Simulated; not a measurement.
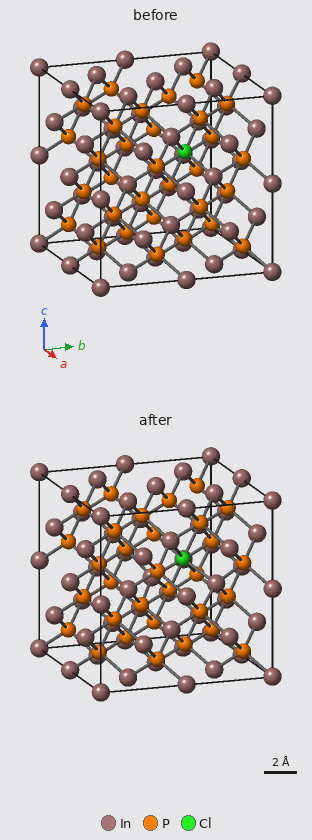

The structure of a defect cell of composition In₃₂P₃₁Cl before (top) and after (bottom) a relaxation, at one scale.

A ball-and-stick model of the cell of the calculation (origin shifted), seen slightly off an axis.

All numbers below come from DFT, PBEsol, PAW, plane waves. (plane-wave cutoff 420 eV; k-point mesh 1 × 1 × 1; mesh shifted by (0.25, 0.25, 0.25); collinear spin; atoms relaxed in a fixed cell; force threshold 0.03 eV/Å; at most 80 steps)

Describe what moved and what it gained.

Answer. An In atom moves most: 0.37 Å along [−1 −1 −1]. Largest moves by element: In 0.37 Å, Cl 0.20 Å, P 0.09 Å. The cell doesn't change. Near-neighbour distances that change, for instance: Cl–In 2.486 → 2.738 Å, Cl–In 2.554 → 2.780 Å, Cl–In 2.608 → 2.802 Å, Cl–In 2.510 → 2.682 Å. Among the angles between lasting bonds that change: P–In–Cl 109.7° → 101.7°, In–P–In 109.1° → 101.2°, P–In–Cl 108.5° → 100.9°. The energy falls by 0.910 eV per cell of the calculation in 3 geometry steps. Largest force component: 1.3 eV/Å at the start, 0.025 eV/Å at the end. The program noted that the starting moments weren't kept.

Cost: the PBEsol relaxation behind this (64 atoms in its input) took 5 s on one NVIDIA GB200 GPU, with 8 threads of Arm Neoverse V2. The command was `dft run in.yaml --threads 8 --pin off --max-ram 118750MiB --runs-dir r --events-out ev --progress --plain --backend cuda --devices 0, --max-vram 170GiB`. The host was shared with other jobs. The program was a development build.
